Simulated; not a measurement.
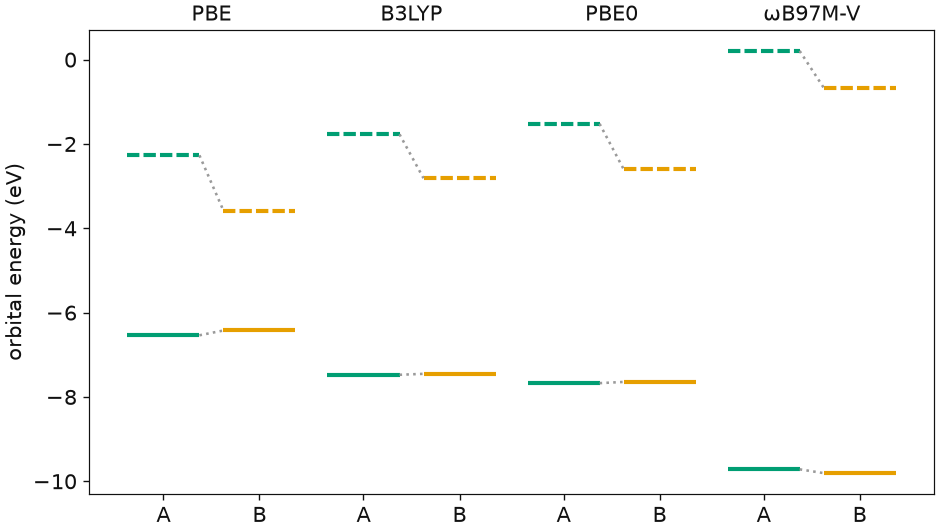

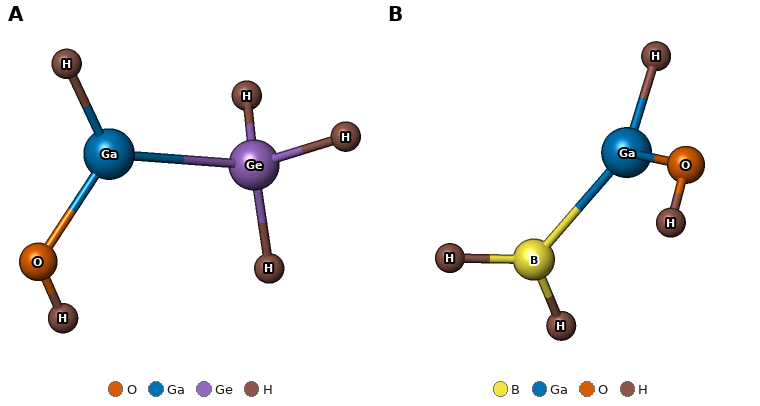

One change: A, GaGeH₅O (SMILES [OH][GaH][GeH3]), becomes B, GaBH₄O (SMILES [BH2][GaH][OH]). GeH₃ on Ga is replaced by BH₂. HOMO (solid) and LUMO (dashed) computed in def2-TZVPP at PBE0-D4/def2-TZVP geometries, both minima by their frequencies, gas phase. Empty levels above zero depend strongly on the basis.

What does the change do to HOMO and LUMO?

Answer. PBE: the HOMO rises by 0.11 eV, the LUMO falls by 1.31 eV, and the separation goes from 4.27 to 2.84 eV. B3LYP: the HOMO rises by 0.02 eV, the LUMO falls by 1.04 eV, and the separation goes from 5.70 to 4.64 eV. PBE0: the HOMO rises by 0.03 eV, the LUMO falls by 1.07 eV, and the separation goes from 6.15 to 5.05 eV. ωB97M-V: the HOMO falls by 0.09 eV, the LUMO falls by 0.87 eV, and the separation goes from 9.92 to 9.14 eV.

Do the functionals agree on the effect?

Answer. Not on every direction; the HOMO shift lies between −0.09 and 0.11 eV and the LUMO shift between −1.31 and −0.87 eV, while the separations themselves differ by up to 6.3 eV between functionals.
